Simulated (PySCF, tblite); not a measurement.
# H₄O₂F−, an ion with solvent molecules as drawn: NMR shifts, interaction energy, infrared bands, spin-spin couplings and electronic excitations, part 2 of 4

tblite 0.8.0 and PySCF 2.14.0. Atoms count from 0, parts from 1. The steps go on from the part before.

### 5 Counterpoise and decomposition: wB97M-D3(BJ)/def2-TZVPD

Job settings and geometry (Å):

```
{"job": {"kind": "inter", "xc": "wB97M-D3(BJ)", "basis": "def2-TZVPD", "pairs": true}, "charge": -1, "multiplicity": 1, "parts": [{"atoms": "0-1", "charge": -1, "multiplicity": 1}, {"atoms": "2-4", "charge": 0, "multiplicity": 1}, {"atoms": "5-6", "charge": 0, "multiplicity": 1}]}
O     -0.340094     0.812609    -0.264629
H     -0.785925     0.330859     0.434396
O     -0.061054    -2.069789    -1.949115
H     -0.725857    -1.335820    -2.150304
H      0.510777    -1.620421    -1.320880
F     -1.589295    -0.064613    -2.234806
H     -0.854405     0.516804    -1.101178
```

Method: wB97M-D3(BJ)/def2-TZVPD interaction energy, counterpoise and uncorrected, gas phase.

Log:

```text
part 1, own basis, geometry of the cluster
coarse grid: 7656 points
cycle   1  E = -75.6339835867  dE = -7.148e-02  |g| = 9.817e-01  |ddm| = 7.541e-01
cycle   2  E = -74.8870834781  dE =  7.469e-01  |g| = 2.067e+00  |ddm| = 1.811e+00
cycle   3  E = -75.8462860186  dE = -9.592e-01  |g| = 7.904e-02  |ddm| = 1.412e+00
cycle   4  E = -75.8480738248  dE = -1.788e-03  |g| = 2.288e-02  |ddm| = 7.851e-02
cycle   5  E = -75.8481512406  dE = -7.742e-05  |g| = 8.119e-03  |ddm| = 2.977e-02
cycle   6  E = -75.8481637307  dE = -1.249e-05  |g| = 1.322e-03  |ddm| = 1.164e-02
cycle   7  E = -75.8481642125  dE = -4.818e-07  |g| = 1.673e-04  |ddm| = 2.807e-03
final grid: 16584 points
cycle   8  E = -75.8481527708  dE = -1.680e-08  |g| = 1.808e-04  |ddm| = 4.954e-04
cycle   9  E = -75.8481527677  dE =  3.137e-09  |g| = 2.664e-04  |ddm| = 2.703e-04
cycle  10  E = -75.8481527798  dE = -1.216e-08  |g| = 1.761e-05  |ddm| = 1.116e-04
cycle  11  E = -75.8481527803  dE = -4.800e-10  |g| = 2.388e-06  |ddm| = 1.099e-04
converged SCF energy = -75.8481527803

part 2, own basis, geometry of the cluster
coarse grid: 10128 points
cycle   1  E = -76.4075297012  dE = -1.059e-01  |g| = 5.884e-01  |ddm| = 8.881e-01
cycle   2  E = -76.4009998439  dE =  6.530e-03  |g| = 6.663e-01  |ddm| = 5.143e-01
cycle   3  E = -76.4735877250  dE = -7.259e-02  |g| = 2.863e-02  |ddm| = 2.470e-01
cycle   4  E = -76.4737210540  dE = -1.333e-04  |g| = 5.760e-03  |ddm| = 1.551e-02
cycle   5  E = -76.4737302452  dE = -9.191e-06  |g| = 8.222e-04  |ddm| = 5.675e-03
final grid: 21952 points
cycle   6  E = -76.4737073841  dE = -1.966e-07  |g| = 5.975e-04  |ddm| = 1.335e-03
cycle   7  E = -76.4737073866  dE = -2.558e-09  |g| = 6.751e-04  |ddm| = 6.384e-04
cycle   8  E = -76.4737074570  dE = -7.040e-08  |g| = 3.183e-05  |ddm| = 2.354e-04
cycle   9  E = -76.4737074578  dE = -8.046e-10  |g| = 4.404e-06  |ddm| = 9.971e-05
converged SCF energy = -76.4737074578

part 3, own basis, geometry of the cluster
coarse grid: 7776 points
cycle   1  E = -100.2903308122  dE = -2.156e-01  |g| = 6.409e-01  |ddm| = 5.446e-01
cycle   2  E = -100.1538188466  dE =  1.365e-01  |g| = 1.217e+00  |ddm| = 7.265e-01
cycle   3  E = -100.3909397797  dE = -2.371e-01  |g| = 7.091e-02  |ddm| = 3.996e-01
cycle   4  E = -100.3917705631  dE = -8.308e-04  |g| = 2.550e-02  |ddm| = 2.778e-02
cycle   5  E = -100.3919040211  dE = -1.335e-04  |g| = 2.799e-03  |ddm| = 1.311e-02
cycle   6  E = -100.3919082844  dE = -4.263e-06  |g| = 6.754e-04  |ddm| = 3.447e-03
final grid: 16976 points
cycle   7  E = -100.3918945532  dE = -2.438e-07  |g| = 7.689e-04  |ddm| = 9.315e-04
cycle   8  E = -100.3918944954  dE =  5.782e-08  |g| = 1.081e-03  |ddm| = 6.192e-04
cycle   9  E = -100.3918946707  dE = -1.752e-07  |g| = 6.519e-05  |ddm| = 3.767e-04
cycle  10  E = -100.3918946738  dE = -3.161e-09  |g| = 1.314e-05  |ddm| = 9.655e-05
cycle  11  E = -100.3918946739  dE = -6.840e-11  |g| = 8.255e-07  |ddm| = 1.413e-05
converged SCF energy = -100.3918946739

part 1, own basis, relaxed alone
coarse grid: 7656 points
cycle   1  E = -75.6337747305  dE = -7.513e-02  |g| = 9.817e-01  |ddm| = 7.525e-01
cycle   2  E = -74.8827497762  dE =  7.510e-01  |g| = 2.070e+00  |ddm| = 1.808e+00
cycle   3  E = -75.8463189673  dE = -9.636e-01  |g| = 7.895e-02  |ddm| = 1.410e+00
cycle   4  E = -75.8481011690  dE = -1.782e-03  |g| = 2.287e-02  |ddm| = 7.885e-02
cycle   5  E = -75.8481782077  dE = -7.704e-05  |g| = 8.108e-03  |ddm| = 2.977e-02
cycle   6  E = -75.8481906096  dE = -1.240e-05  |g| = 1.314e-03  |ddm| = 1.159e-02
cycle   7  E = -75.8481910744  dE = -4.648e-07  |g| = 1.656e-04  |ddm| = 2.752e-03
final grid: 16584 points
cycle   8  E = -75.8481825924  dE = -1.483e-08  |g| = 1.883e-04  |ddm| = 4.996e-04
cycle   9  E = -75.8481825882  dE =  4.140e-09  |g| = 2.791e-04  |ddm| = 2.716e-04
cycle  10  E = -75.8481826016  dE = -1.334e-08  |g| = 1.677e-05  |ddm| = 1.165e-04
cycle  11  E = -75.8481826020  dE = -4.369e-10  |g| = 2.275e-06  |ddm| = 1.070e-04
converged SCF energy = -75.8481826020

part 2, own basis, relaxed alone
coarse grid: 10128 points
cycle   1  E = -76.4117499951  dE = -7.453e-02  |g| = 5.872e-01  |ddm| = 8.994e-01
cycle   2  E = -76.4087429604  dE =  3.007e-03  |g| = 6.461e-01  |ddm| = 5.038e-01
cycle   3  E = -76.4759334998  dE = -6.719e-02  |g| = 2.731e-02  |ddm| = 2.374e-01
cycle   4  E = -76.4760587025  dE = -1.252e-04  |g| = 5.497e-03  |ddm| = 1.609e-02
cycle   5  E = -76.4760673792  dE = -8.677e-06  |g| = 8.214e-04  |ddm| = 5.831e-03
final grid: 21952 points
cycle   6  E = -76.4760630105  dE = -1.975e-07  |g| = 5.842e-04  |ddm| = 1.373e-03
cycle   7  E = -76.4760630173  dE = -6.842e-09  |g| = 6.465e-04  |ddm| = 6.469e-04
cycle   8  E = -76.4760630809  dE = -6.362e-08  |g| = 3.199e-05  |ddm| = 2.235e-04
cycle   9  E = -76.4760630818  dE = -8.226e-10  |g| = 4.134e-06  |ddm| = 1.105e-04
converged SCF energy = -76.4760630818

part 3, own basis, relaxed alone
coarse grid: 7776 points
cycle   1  E = -100.4688151467  dE = -9.408e-02  |g| = 4.644e-01  |ddm| = 6.197e-01
cycle   2  E = -100.4724962864  dE = -3.681e-03  |g| = 5.038e-01  |ddm| = 3.808e-01
cycle   3  E = -100.5053095586  dE = -3.281e-02  |g| = 2.574e-02  |ddm| = 1.678e-01
cycle   4  E = -100.5053855366  dE = -7.598e-05  |g| = 5.006e-03  |ddm| = 1.077e-02
cycle   5  E = -100.5053901778  dE = -4.641e-06  |g| = 4.334e-04  |ddm| = 3.766e-03
final grid: 16976 points
cycle   6  E = -100.5053937315  dE = -6.400e-08  |g| = 1.070e-04  |ddm| = 8.222e-04
cycle   7  E = -100.5053937349  dE = -3.442e-09  |g| = 8.258e-05  |ddm| = 2.185e-04
cycle   8  E = -100.5053937358  dE = -8.909e-10  |g| = 2.033e-05  |ddm| = 3.754e-05
converged SCF energy = -100.5053937358

cluster
final grid: 55512 points
cycle   1  E = -252.9193712012  dE = -2.404e-01  |g| = 2.068e-01  |ddm| = 7.985e-01
cycle   2  E = -252.9349523686  dE = -1.558e-02  |g| = 1.263e-01  |ddm| = 2.975e-01
cycle   3  E = -252.9375894981  dE = -2.637e-03  |g| = 6.943e-02  |ddm| = 8.973e-02
cycle   4  E = -252.9386115937  dE = -1.022e-03  |g| = 1.283e-02  |ddm| = 7.336e-02
cycle   5  E = -252.9386803157  dE = -6.872e-05  |g| = 2.921e-03  |ddm| = 2.679e-02
cycle   6  E = -252.9386829430  dE = -2.627e-06  |g| = 1.850e-03  |ddm| = 6.029e-03
cycle   7  E = -252.9386837731  dE = -8.301e-07  |g| = 2.590e-04  |ddm| = 2.855e-03
cycle   8  E = -252.9386838182  dE = -4.507e-08  |g| = 6.948e-05  |ddm| = 1.118e-03
cycle   9  E = -252.9386838218  dE = -3.641e-09  |g| = 4.876e-05  |ddm| = 4.430e-04
cycle  10  E = -252.9386838223  dE = -5.377e-10  |g| = 1.329e-05  |ddm| = 9.361e-05
converged SCF energy = -252.9386838223

part 1 in the basis of the cluster
final grid: 55512 points
cycle   1  E = -75.8483716112  dE = -2.160e-04  |g| = 3.883e-03  |ddm| = 2.659e-01
cycle   2  E = -75.8483889797  dE = -1.737e-05  |g| = 2.363e-03  |ddm| = 7.499e-02
cycle   3  E = -75.8483909899  dE = -2.010e-06  |g| = 1.960e-03  |ddm| = 2.065e-02
cycle   4  E = -75.8483922818  dE = -1.292e-06  |g| = 1.261e-04  |ddm| = 1.691e-02
cycle   5  E = -75.8483923266  dE = -4.478e-08  |g| = 3.524e-05  |ddm| = 3.698e-03
cycle   6  E = -75.8483923298  dE = -3.226e-09  |g| = 1.009e-05  |ddm| = 7.279e-04
cycle   7  E = -75.8483923301  dE = -2.655e-10  |g| = 3.789e-06  |ddm| = 1.482e-04
converged SCF energy = -75.8483923301

part 2 in the basis of the cluster
final grid: 55512 points
cycle   1  E = -76.4737719373  dE = -6.864e-05  |g| = 1.531e-03  |ddm| = 1.347e-01
cycle   2  E = -76.4737730417  dE = -1.104e-06  |g| = 2.492e-04  |ddm| = 2.087e-02
cycle   3  E = -76.4737730812  dE = -3.951e-08  |g| = 2.587e-05  |ddm| = 4.279e-03
cycle   4  E = -76.4737730815  dE = -2.932e-10  |g| = 1.740e-05  |ddm| = 2.462e-04
converged SCF energy = -76.4737730815

part 3 in the basis of the cluster
final grid: 55512 points
cycle   1  E = -100.3921870904  dE = -3.036e-04  |g| = 3.573e-03  |ddm| = 2.024e-01
cycle   2  E = -100.3921914575  dE = -4.367e-06  |g| = 7.997e-04  |ddm| = 2.994e-02
cycle   3  E = -100.3921915025  dE = -4.503e-08  |g| = 1.009e-03  |ddm| = 5.742e-03
cycle   4  E = -100.3921916548  dE = -1.523e-07  |g| = 4.526e-05  |ddm| = 5.444e-04
cycle   5  E = -100.3921916556  dE = -8.063e-10  |g| = 1.061e-05  |ddm| = 2.921e-04
converged SCF energy = -100.3921916556

parts 1 and 2 in the basis of the cluster
final grid: 55512 points
cycle   1  E = -152.3445375971  dE = -4.526e-03  |g| = 3.767e-02  |ddm| = 2.803e-01
cycle   2  E = -152.3447825550  dE = -2.450e-04  |g| = 4.045e-02  |ddm| = 6.900e-02
cycle   3  E = -152.3450631287  dE = -2.806e-04  |g| = 8.047e-03  |ddm| = 2.627e-02
cycle   4  E = -152.3450921011  dE = -2.897e-05  |g| = 4.186e-03  |ddm| = 1.624e-02
cycle   5  E = -152.3450998448  dE = -7.744e-06  |g| = 1.862e-03  |ddm| = 1.014e-02
cycle   6  E = -152.3451017604  dE = -1.916e-06  |g| = 3.665e-04  |ddm| = 6.406e-03
cycle   7  E = -152.3451020833  dE = -3.229e-07  |g| = 9.607e-05  |ddm| = 5.297e-03
cycle   8  E = -152.3451021073  dE = -2.402e-08  |g| = 2.390e-05  |ddm| = 1.904e-03
cycle   9  E = -152.3451021084  dE = -1.141e-09  |g| = 6.183e-06  |ddm| = 3.668e-04
cycle  10  E = -152.3451021085  dE = -5.929e-11  |g| = 1.944e-06  |ddm| = 5.626e-05
converged SCF energy = -152.3451021085

parts 1 and 3 in the basis of the cluster
final grid: 55512 points
cycle   1  E = -176.4142372642  dE = -2.131e-01  |g| = 1.849e-01  |ddm| = 7.467e-01
cycle   2  E = -176.4278033022  dE = -1.357e-02  |g| = 9.511e-02  |ddm| = 2.665e-01
cycle   3  E = -176.4296021916  dE = -1.799e-03  |g| = 6.661e-02  |ddm| = 8.244e-02
cycle   4  E = -176.4304714199  dE = -8.692e-04  |g| = 1.197e-02  |ddm| = 6.303e-02
cycle   5  E = -176.4305385081  dE = -6.709e-05  |g| = 3.497e-03  |ddm| = 2.875e-02
cycle   6  E = -176.4305415673  dE = -3.059e-06  |g| = 1.925e-03  |ddm| = 6.201e-03
cycle   7  E = -176.4305425611  dE = -9.938e-07  |g| = 2.331e-04  |ddm| = 4.075e-03
cycle   8  E = -176.4305426104  dE = -4.934e-08  |g| = 5.311e-05  |ddm| = 1.382e-03
cycle   9  E = -176.4305426148  dE = -4.346e-09  |g| = 1.223e-05  |ddm| = 5.975e-04
cycle  10  E = -176.4305426150  dE = -2.016e-10  |g| = 3.569e-06  |ddm| = 1.512e-04
converged SCF energy = -176.4305426150

parts 2 and 3 in the basis of the cluster
final grid: 55512 points
cycle   1  E = -176.8609485031  dE = -1.318e-02  |g| = 5.707e-02  |ddm| = 2.822e-01
cycle   2  E = -176.8615137057  dE = -5.652e-04  |g| = 6.000e-02  |ddm| = 7.171e-02
cycle   3  E = -176.8620486117  dE = -5.349e-04  |g| = 1.159e-02  |ddm| = 2.675e-02
cycle   4  E = -176.8620998707  dE = -5.126e-05  |g| = 6.520e-03  |ddm| = 1.638e-02
cycle   5  E = -176.8621090291  dE = -9.158e-06  |g| = 1.416e-03  |ddm| = 4.497e-03
cycle   6  E = -176.8621105822  dE = -1.553e-06  |g| = 5.064e-04  |ddm| = 2.279e-03
cycle   7  E = -176.8621110854  dE = -5.032e-07  |g| = 1.709e-04  |ddm| = 1.643e-03
cycle   8  E = -176.8621111531  dE = -6.769e-08  |g| = 3.748e-05  |ddm| = 6.883e-04
cycle   9  E = -176.8621111554  dE = -2.330e-09  |g| = 9.550e-06  |ddm| = 1.274e-04
cycle  10  E = -176.8621111555  dE = -1.315e-10  |g| = 3.134e-06  |ddm| = 2.615e-05
converged SCF energy = -176.8621111555

Interaction energy (kcal/mol)
  counterpoise     -142.346
  uncorrected      -142.732
  dispersion part    -1.579
  deformation        72.612
  binding           -69.734

Decomposition of the uncorrected value (kcal/mol)
  electrostatic    -115.807
  Pauli             137.608
  orbital          -162.954
  dispersion         -1.579

Charge of each part in the cluster: -0.707 -0.075 -0.218

Pairs (kcal/mol): 1-2 -14.806, 1-3 -119.678, 2-3 1.564
  two-body sum -132.921, many-body rest -9.426
```

It took 42 s on 1 thread of Arm Neoverse V2, shared host; peak memory 0.54 GiB.

Contacts at this geometry (a selection, picked against the atoms' radii; other short pairs can be missing):

| atoms | distance (Å) | kind (by distance and angle) | angle (°) |
| --- | --- | --- | --- |
| O0···H6 | 1.03 | bonding distance | – |
| H3···F5 | 1.54 | hydrogen bond | 168 |

The decomposition goes in steps from the parts' own densities: electrostatics between them unchanged, then the rise on making their orbitals orthogonal (called Pauli here; it holds the exchange-correlation between the parts too, so it can be small or negative at long range), then orbital relaxation, then the dispersion term. Charges of the parts share the cluster's density out in proportion to the parts' own densities.

The SCF energies in the log hold no dispersion term; the tabulated energies do.

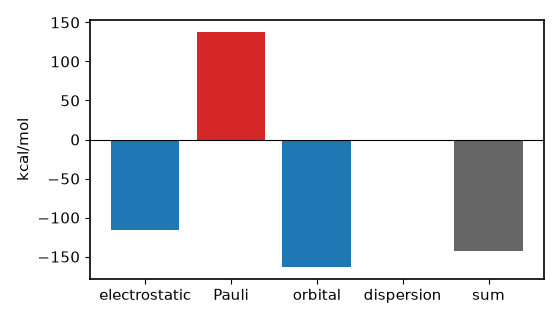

The terms of the uncorrected interaction energy.

The parts:

| part | SMILES | deformation (kcal/mol) | HOMO alone (eV) | charge in the cluster (e) |
| --- | --- | --- | --- | --- |
| 1 | [OH-] | 0.02 | -1.79 | -0.707 |
| 2 | O | 1.48 | -11.72 | -0.075 |
| 3 | F | 71.12 | -14.54 | -0.218 |

At this geometry H6 has moved to O0 of another part (1.03 Å), so this energy is mostly that of cutting a chemical bond between strained fragments, not an intermolecular interaction.

(Continued in part 3 of 4.)
